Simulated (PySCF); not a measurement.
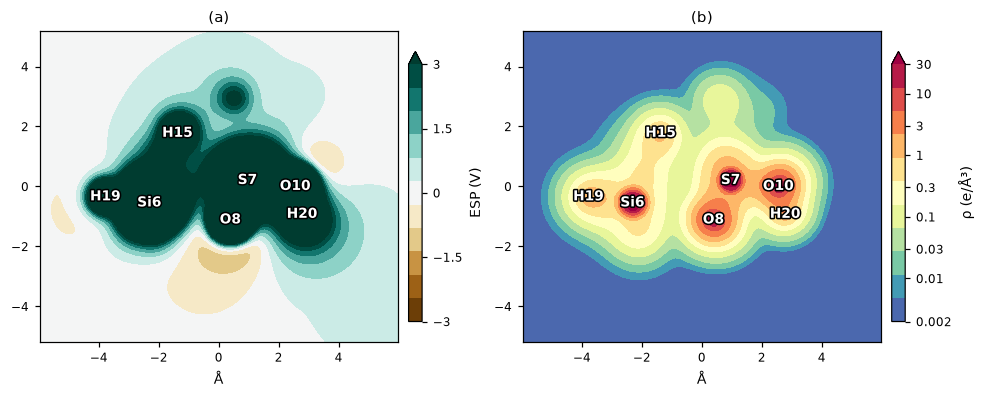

The picture shows: C$_{4}$H$_{10}$O$_{4}$SSi. (a) electrostatic potential; (b) electron density on the plane of atoms O8, S7 and O10.

Geometry: GFN2-xTB.

Method: PySCF 2.14.0, PBE0/pcSseg-1, SCF density, gas phase, non-relativistic.

```xyz
20

C    -1.8338   -1.3423   -0.1842
C    -1.0147   -0.3506    0.6135
C     0.4016   -0.7985    0.9650
O     0.7004   -0.9777    2.1242
C     1.3343   -0.9217   -0.1585
Si    2.4933    0.6411   -0.2086
S    -0.8159    1.1511   -0.3667
O     0.1438    2.0165    0.2571
O    -0.6600    0.8499   -1.7496
O    -2.2562    1.8556   -0.1653
H    -1.3799   -1.5045   -1.1585
H    -1.9034   -2.2928    0.3423
H    -2.8354   -0.9469   -0.3393
H    -1.5245   -0.0451    1.5272
H     0.8284   -1.0043   -1.1136
H     1.9790   -1.7835    0.0020
H     2.5566    1.2701    1.1014
H     2.1438    1.4832   -1.3413
H     3.8131    0.0494   -0.4997
H    -2.1759    2.6617    0.3495
```

Question: What does the map show?

Answer: The section cuts through Si, S, O and H sites.
S–O (1.43 Å): the density is about 2.3 e/Å³ at the midpoint.
O–H (0.96 Å): ρ at the midpoint is about 3.7 e/Å³.
Outside the dense part of the molecule the potential is most negative (−1.1 V) near O8.

Cost: the PBE0/pcSseg-1 NMR shielding run behind this (20 atoms in its input) took 3.5 min (wall time) on one thread of Intel Xeon at 2.5 GHz, with a peak memory of 1 GiB. The host was shared with other jobs, which can slow a run.
